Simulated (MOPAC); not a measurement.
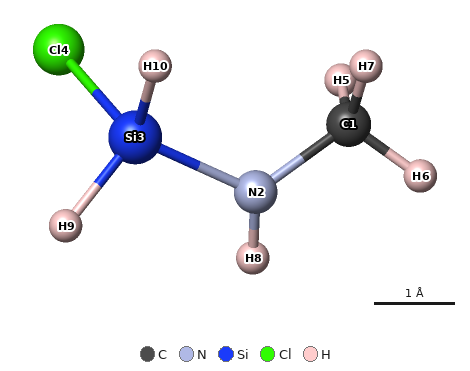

Fig. 1: The structure (ball-and-stick view, seen at a tilt; atoms are numbered from 1 in the order of the input).

## Frequency calculation of CH₆ClNSi (part 1 of 3)

- system: CH₆ClNSi, SMILES CN[SiH2]Cl
- method: PM7, closed shell, dispersion built in (MOPAC 23.2.5)

The geometry was optimised with PM7.

Input file (mol.mop)
```
PM7 FORCE THERMO(200,600,200) AUX(PRECISION=6) THREADS=1
job CH6ClNSi

C     -0.235377 1     1.257511 1     0.583523 1
N     -0.435512 1     0.253021 1    -0.479122 1
Si     0.515582 1    -1.219129 1    -0.551090 1
Cl     0.087796 1    -2.497498 1     0.995370 1
H     -0.649048 1     0.960301 1     1.566005 1
H     -0.738034 1     2.199172 1     0.284580 1
H      0.833264 1     1.508481 1     0.722144 1
H     -1.415543 1     0.219880 1    -0.776680 1
H      0.184973 1    -1.897709 1    -1.799003 1
H      1.937512 1    -0.906644 1    -0.467332 1
```

Machine: 1 thread of Arm Neoverse N1, 54 GiB of memory available, shared host.

Command:
```bash
mopac mol.mop
```

Output
```
MOPAC v23.2.5
PM7 CALCULATION RESULTS

 *  PM7        - The PM7 Hamiltonian to be used
 *  FORCE      - FORCE CALCULATION SPECIFIED
 *  THREADS=1  - MULTI-THREADING NOT USED
 *  AUX        - OUTPUT AUXILIARY INFORMATION
 *  THERMO     - THERMODYNAMIC QUANTITIES TO BE CALCULATED
PM7 FORCE THERMO(200,600,200) AUX(PRECISION=6) THREADS=1
 job CH6ClNSi

   ATOM   CHEMICAL          X               Y               Z
  NUMBER   SYMBOL      (ANGSTROMS)     (ANGSTROMS)     (ANGSTROMS)

     1       C         -0.23537700  *   1.25751100  *   0.58352300  *
     2       N         -0.43551200  *   0.25302100  *  -0.47912200  *
     3      Si          0.51558200  *  -1.21912900  *  -0.55109000  *
     4      Cl          0.08779600  *  -2.49749800  *   0.99537000  *
     5       H         -0.64904800  *   0.96030100  *   1.56600500  *
     6       H         -0.73803400  *   2.19917200  *   0.28458000  *
     7       H          0.83326400  *   1.50848100  *   0.72214400  *
     8       H         -1.41554300  *   0.21988000  *  -0.77668000  *
     9       H          0.18497300  *  -1.89770900  *  -1.79900300  *
    10       H          1.93751200  *  -0.90664400  *  -0.46733200  *

          CARTESIAN COORDINATES

    NO.       ATOM           X           Y           Z

     1         C         -0.2354      1.2575      0.5835
     2         N         -0.4355      0.2530     -0.4791
     3        Si          0.5156     -1.2191     -0.5511
     4        Cl          0.0878     -2.4975      0.9954
     5         H         -0.6490      0.9603      1.5660
     6         H         -0.7380      2.1992      0.2846
     7         H          0.8333      1.5085      0.7221
     8         H         -1.4155      0.2199     -0.7767
     9         H          0.1850     -1.8977     -1.7990
    10         H          1.9375     -0.9066     -0.4673

           Empirical Formula: C H6 N Si Cl  =    10 atoms

      MOLECULAR POINT GROUP   :   C1

      RHF CALCULATION, NO. OF DOUBLY OCCUPIED LEVELS = 13

          HEAT OF FORMATION =     -51.994607 KCALS/MOLE

          CARTESIAN COORDINATE DERIVATIVES

   NUMBER  ATOM         X            Y            Z

     1       C      0.000201     0.000957    -0.002465
     2       N     -0.000292     0.002010    -0.000738
     3      Si      0.001777    -0.000459     0.002220
     4      Cl     -0.001149    -0.000065     0.000614
     5       H     -0.000610    -0.001540     0.001633
     6       H      0.001748    -0.000181     0.002240
     7       H     -0.000729     0.001336    -0.002114
     8       H     -0.000060     0.002341    -0.000424
     9       H     -0.000715    -0.000846    -0.002428
    10       H     -0.000171    -0.003554     0.001461

 DIPOLE           X         Y         Z       TOTAL
 POINT-CHG.    -0.385    -1.249    -2.287     2.634
 HYBRID        -0.482    -0.542     1.068     1.291
 SUM           -0.867    -1.792    -1.219     2.334

          GRADIENT NORM =   0.00834

          MOLECULAR WEIGHT =   95.60

          ROTATIONAL CONSTANTS IN CM(-1)

          A =    0.27764493   B =    0.08080372   C =    0.06816155

           PRINCIPAL MOMENTS OF INERTIA IN UNITS OF 10**(-40)*GRAM-CM**2

          A =      100.8221   B =      346.4290   C =      410.6825

          ORIENTATION OF MOLECULE IN FORCE CALCULATION

    NO.       ATOM         X         Y         Z

     1          C      -1.8101   -1.4004   -0.6462
     2          N      -0.3342   -1.4004   -0.6462
     3         Si       0.5906    0.0902   -0.6462
     4         Cl       0.4052    1.1202    1.1183
     5          H      -2.2591   -1.1396    0.3311
     6          H      -2.1676   -2.4149   -0.9139
     7          H      -2.2256   -0.7152   -1.4092
     8          H       0.0355   -2.2080   -0.1351
     9          H       1.9958   -0.2621   -0.8148
    10          H       0.1248    0.9738   -1.7086

    FIRST DERIVATIVES WILL BE USED IN THE CALCULATION OF SECOND DERIVATIVES

          ESTIMATED TIME TO COMPLETE CALCULATION =        0.47 SECONDS

    FOR POINT-GROUP C1   THERE ARE   1 UNIQUE SYMMETRY FUNCTIONS.

 STEP:   1 TIME =     0.01 SECS, INTEGRAL =      0.01 TIME LEFT: 172799.98
 STEP:   2 TIME =     0.01 SECS, INTEGRAL =      0.02 TIME LEFT: 172799.97
 STEP:   3 TIME =     0.01 SECS, INTEGRAL =      0.04 TIME LEFT: 172799.96
 STEP:   4 TIME =     0.01 SECS, INTEGRAL =      0.05 TIME LEFT: 172799.95
 STEP:   5 TIME =     0.01 SECS, INTEGRAL =      0.06 TIME LEFT: 172799.93
 STEP:   6 TIME =     0.01 SECS, INTEGRAL =      0.07 TIME LEFT: 172799.92
 STEP:   7 TIME =     0.01 SECS, INTEGRAL =      0.08 TIME LEFT: 172799.91
 STEP:   8 TIME =     0.01 SECS, INTEGRAL =      0.09 TIME LEFT: 172799.90
 STEP:   9 TIME =     0.01 SECS, INTEGRAL =      0.11 TIME LEFT: 172799.89
 STEP:  10 TIME =     0.02 SECS, INTEGRAL =      0.12 TIME LEFT: 172799.87
 STEP:  11 TIME =     0.01 SECS, INTEGRAL =      0.13 TIME LEFT: 172799.86
 STEP:  12 TIME =     0.01 SECS, INTEGRAL =      0.14 TIME LEFT: 172799.85
 STEP:  13 TIME =     0.01 SECS, INTEGRAL =      0.15 TIME LEFT: 172799.84
 STEP:  14 TIME =     0.01 SECS, INTEGRAL =      0.16 TIME LEFT: 172799.83
 STEP:  15 TIME =     0.01 SECS, INTEGRAL =      0.18 TIME LEFT: 172799.82
 STEP:  16 TIME =     0.01 SECS, INTEGRAL =      0.18 TIME LEFT: 172799.81
 STEP:  17 TIME =     0.01 SECS, INTEGRAL =      0.20 TIME LEFT: 172799.80
 STEP:  18 TIME =     0.01 SECS, INTEGRAL =      0.21 TIME LEFT: 172799.79
 STEP:  19 TIME =     0.01 SECS, INTEGRAL =      0.22 TIME LEFT: 172799.77
 STEP:  20 TIME =     0.01 SECS, INTEGRAL =      0.23 TIME LEFT: 172799.77
 STEP:  21 TIME =     0.01 SECS, INTEGRAL =      0.24 TIME LEFT: 172799.75
 STEP:  22 TIME =     0.01 SECS, INTEGRAL =      0.25 TIME LEFT: 172799.74
 STEP:  23 TIME =     0.01 SECS, INTEGRAL =      0.26 TIME LEFT: 172799.73
 STEP:  24 TIME =     0.01 SECS, INTEGRAL =      0.27 TIME LEFT: 172799.72
 STEP:  25 TIME =     0.01 SECS, INTEGRAL =      0.29 TIME LEFT: 172799.71
 STEP:  26 TIME =     0.01 SECS, INTEGRAL =      0.29 TIME LEFT: 172799.70
 STEP:  27 TIME =     0.01 SECS, INTEGRAL =      0.30 TIME LEFT: 172799.69
 STEP:  28 TIME =     0.01 SECS, INTEGRAL =      0.32 TIME LEFT: 172799.68
 STEP:  29 TIME =     0.01 SECS, INTEGRAL =      0.33 TIME LEFT: 172799.66
 STEP:  30 TIME =     0.01 SECS, INTEGRAL =      0.34 TIME LEFT: 172799.65

(To convert to Hartree/Bohr^2, multiply by (10^(-21) x N x a0^2)/(4.184 x 627.51) =  0.0642)

           FORCE MATRIX IN MILLIDYNES/ANGSTROM

                  C  1       N  2      Si  3      Cl  4       H  5       H  6
 ------------------------------------------------------------------------------
     C    1  11.378390
     N    2   4.097366  10.795514
    Si    3   0.496602   3.356610   8.598113
    Cl    4   0.030167   0.386501   2.398437   2.972212
     H    5   3.271013   0.753407   0.098790   0.011308   4.102859
     H    6   3.292600   0.805483   0.094901   0.006604   0.461278   4.145432
     H    7   3.332575   0.750802   0.129763   0.009619   0.457460   0.449887
     H    8   0.830020   3.652434   0.614745   0.023860   0.041015   0.048975
     H    9   0.036945   0.275504   2.872636   0.228881   0.007977   0.005021
     H   10   0.021431   0.259473   2.876104   0.239395   0.003756   0.007655

                  H  7       H  8       H  9       H 10
 ------------------------------------------------------
     H    7   4.143698
     H    8   0.079306   4.394941
     H    9   0.005287   0.021423   3.091754
     H   10   0.003937   0.040032   0.143020   3.091924

          HEAT OF FORMATION =     -51.994607 KCALS/MOLE

          ZERO POINT ENERGY      42.560 KCAL/MOL

           NORMAL COORDINATE ANALYSIS (Total motion = 1 Angstrom)

   Root No.       1         2         3         4         5         6         7         8

                 1 A       2 A       3 A       4 A       5 A       6 A       7 A       8 A

                  81.5     117.8     215.4     310.3     471.5     539.3     578.7     724.7

           1    0.0146    0.0067    0.0165   -0.0422   -0.0115    0.0298    0.0326   -0.0287
           2    0.0608    0.0155    0.0353   -0.0645   -0.0082    0.0103    0.0114   -0.0055
           3    0.0907    0.0063   -0.0085    0.0095    0.0109    0.0055   -0.0016   -0.0009
           4    0.0158    0.0076    0.0160   -0.0443    0.0004    0.0208    0.0168   -0.0103
           5    0.0041    0.0011    0.0149    0.0728   -0.0419    0.0294    0.0028   -0.0062
           6   -0.0431    0.0020    0.1036    0.0204   -0.0618   -0.0120    0.0277   -0.0009
           7    0.0394   -0.0003    0.0040    0.0420   -0.0028   -0.0589   -0.0427    0.0136
           8   -0.0062    0.0094    0.0203    0.0177    0.0167    0.0774   -0.0011    0.0092
           9   -0.0118   -0.0099   -0.0371   -0.0126   -0.0089    0.1599   -0.0288    0.0011
          10   -0.0478   -0.0052   -0.0143   -0.0045    0.0057    0.0220    0.0065    0.0051
          11   -0.0227   -0.0160   -0.0407   -0.0125    0.0047   -0.0775    0.0004   -0.0037
          12   -0.0127    0.0040   -0.0090   -0.0023    0.0132   -0.1317    0.0136    0.0010
          13    0.1102   -0.0023   -0.0473   -0.0624    0.0157    0.0110    0.0252   -0.0138
          14    0.0339    0.2855   -0.0417   -0.0829   -0.0294   -0.0038    0.0238   -0.0020
          15    0.1420   -0.0701   -0.0169    0.0045    0.0252   -0.0011   -0.0047    0.0041
          16   -0.0474   -0.0092    0.0300    0.0600   -0.0102    0.0495    0.0031   -0.0283
          17    0.0863   -0.0498    0.0585   -0.1070   -0.0095    0.0023    0.0228   -0.0054
          18    0.0771    0.2794   -0.1193    0.0334    0.0017    0.0022   -0.0016    0.0060
          19   -0.0277    0.0304    0.0679   -0.1007   -0.0369    0.0200    0.0508   -0.0287
          20    0.1102   -0.1852    0.0999   -0.1170   -0.0059   -0.0051    0.0216   -0.0036
          21    0.1576   -0.1888    0.0230   -0.0023    0.0312   -0.0051   -0.0068    0.0034
          22    0.0283    0.0036   -0.0276    0.0046   -0.0642    0.0342    0.0551   -0.0262
          23   -0.0213    0.0227    0.0860    0.0578    0.1993    0.0612   -0.0731   -0.0502
          24   -0.0912    0.0401    0.2469   -0.0338    0.4083    0.0369   -0.1362   -0.0717
          25    0.0393    0.0013    0.0093    0.0242   -0.0027   -0.0628   -0.0308    0.1228
          26   -0.0243    0.0227    0.0631   -0.1001   -0.0662   -0.0251   -0.1248    0.3571
          27    0.0336   -0.0222   -0.0775    0.0753    0.1453    0.2459    0.2717    0.2014
          28    0.0870   -0.0197   -0.0605    0.1817    0.1075    0.1714    0.2352   -0.0988
          29    0.0057    0.0057   -0.0262    0.0527   -0.0408    0.0111   -0.0269   -0.2718
          30   -0.0233   -0.0038   -0.0450   -0.0426   -0.0966   -0.0005   -0.1639   -0.1852

   Root No.       9        10        11        12        13        14        15        16

                 9 A      10 A      11 A      12 A      13 A      14 A      15 A      16 A

                 786.9     807.2     827.5    1103.6    1148.8    1214.0    1286.8    1295.9

           1    0.0116   -0.0187   -0.0338   -0.0056   -0.0075   -0.2052    0.0074    0.0109
           2    0.0061   -0.0074   -0.0191   -0.0096    0.0596   -0.0032   -0.0148   -0.0273
           3   -0.0007    0.0007    0.0006   -0.0678   -0.0034    0.0044   -0.0267    0.0166
           4    0.0038   -0.0022   -0.0111    0.0110    0.0110    0.1999   -0.0047   -0.0065
           5    0.0315   -0.0343   -0.0852    0.0028   -0.0357    0.0270   -0.0068   -0.0057
           6   -0.0038    0.0132    0.0204    0.0265    0.0068    0.0019   -0.0040    0.0024
           7    0.0020   -0.0014    0.0293   -0.0001    0.0013   -0.0122    0.0001    0.0003
           8   -0.0140   -0.0034    0.0607    0.0033    0.0083   -0.0145    0.0009    0.0019
           9   -0.0129   -0.0116   -0.0057    0.0020   -0.0021    0.0008   -0.0001    0.0001
          10    0.0010    0.0026   -0.0004   -0.0000    0.0001   -0.0000    0.0001    0.0001
          11   -0.0023    0.0001   -0.0016   -0.0004    0.0001   -0.0006    0.0000   -0.0000
          12   -0.0055   -0.0064   -0.0016   -0.0005    0.0001   -0.0003    0.0000   -0.0000
          13    0.0134   -0.0087   -0.0356    0.3305   -0.0581   -0.1114   -0.1955    0.0433
          14   -0.0093    0.0145    0.0346    0.0169   -0.1363    0.0861    0.0742    0.3667
          15    0.0059   -0.0005   -0.0184    0.1154    0.0170   -0.0189   -0.1234   -0.0775
          16    0.0478   -0.0627   -0.1470   -0.1268    0.2734   -0.0092    0.1408    0.1293
          17   -0.0112    0.0129    0.0365   -0.0079   -0.0808   -0.0115   -0.1247    0.0173
          18    0.0076   -0.0027   -0.0232    0.1523    0.0287   -0.0529    0.2525   -0.2766
          19   -0.0260    0.0190    0.0834   -0.2156   -0.2152   -0.0607    0.0154   -0.1921
          20   -0.0103    0.0161    0.0412    0.0334   -0.1272    0.0514    0.2922   -0.0097
          21    0.0064    0.0013   -0.0129    0.1195   -0.0235    0.0066    0.2508    0.1206
          22    0.0064   -0.0170   -0.0126   -0.0642   -0.1166    0.2000    0.0104   -0.0333
          23    0.0458   -0.0304   -0.1396   -0.0264   -0.1103    0.0464   -0.0006   -0.0238
          24    0.0296    0.0232   -0.1058    0.0273   -0.0269   -0.0150   -0.0037    0.0001
          25    0.0166    0.0896   -0.0318   -0.0064   -0.0038   -0.0204   -0.0003   -0.0006
          26   -0.1113    0.2898   -0.2112   -0.0195   -0.0155   -0.0729    0.0015    0.0001
          27    0.3614    0.1330    0.0639   -0.0116    0.0028   -0.0068    0.0000    0.0002
          28   -0.3406    0.1809   -0.1012    0.0017    0.0154    0.0097    0.0022    0.0027
          29    0.0567    0.3515    0.0166    0.0000    0.0221   -0.0107    0.0014    0.0023
          30    0.2031    0.2043    0.0193   -0.0014    0.0043   -0.0034   -0.0006   -0.0003

   Root No.      17        18        19        20        21        22        23        24

                17 A      18 A      19 A      20 A      21 A      22 A      23 A      24 A

                1414.7    1461.1    2306.3    2309.2    2635.2    2641.4    2742.3    2751.3
```

Time and hardware: the MOPAC run behind this (10 atoms in its input) took 0.38 s of wall time on one thread of Arm Neoverse N1. The machine was shared with other jobs, which can slow a run.
